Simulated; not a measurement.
```yaml
atoms:
  - { symbol: C, position_ang: [-0.2690, 1.1679, 3.0012] }
  - { symbol: Cl, position_ang: [-1.0670, 2.5338, 0.0656] }
  - { symbol: F, position_ang: [-2.5398, 2.9308, 2.6748] }
  - { symbol: Si, position_ang: [-1.3170, 2.2089, 1.9909] }
  - { symbol: H, position_ang: [-0.4760, 1.0380, 4.0713] }
  - { symbol: H, position_ang: [0.5930, 0.6454, 2.5688] }
```

Geometry: B3LYP-D3(BJ)/def2-SVP.

All numbers below come from isolated molecule in a Gaussian basis; Kohn-Sham density functional theory, functional PBE0.

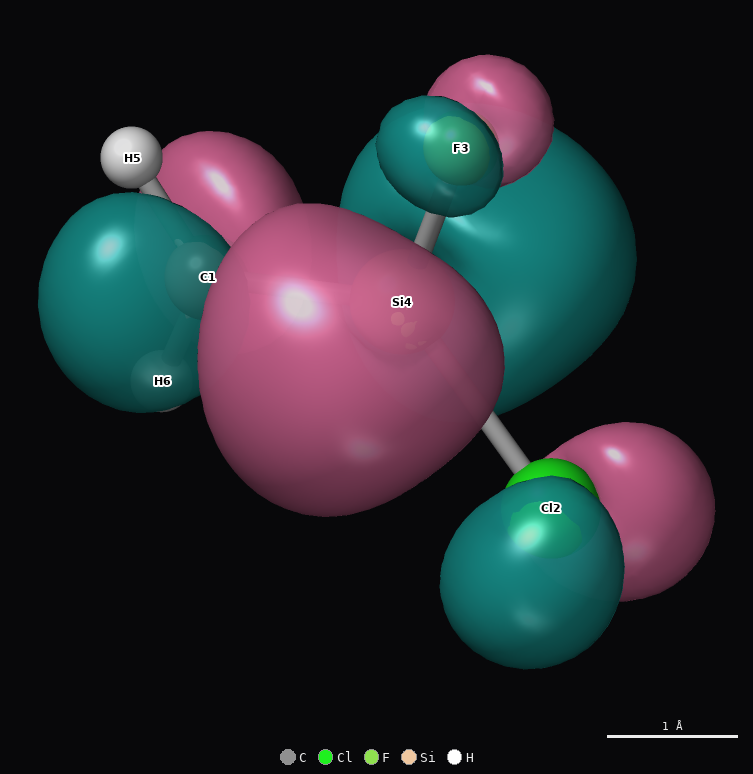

CH2ClFSi (charge +1, doublet). One frontier orbital at ±0.1 Å⁻³ᐟ² (teal and pink are the two phases), seen at a tilt.

Question: Which orbital is it: HOMO (α) or LUMO (α)?

Answer: The LUMO (α), at −7.50 eV. Its weight (Hirshfeld) is mainly on Si4 (about 55 %), C1 (about 15 %), Cl2 (about 15 %) and F3 (about 5 %); it changes sign across the molecular plane (π type); π-antibonding (a node) across C1–Si4.

The run behind this (6 atoms in its input) took 6.3 s (wall time) on one thread of Intel Xeon 6975P-C (Granite Rapids). Command: `dft run input.yaml --threads 1 --pin off --max-ram 2610MiB --events-out events.jsonl --progress --plain --runs-dir runs`. The host was shared with other jobs. The program was a development build.
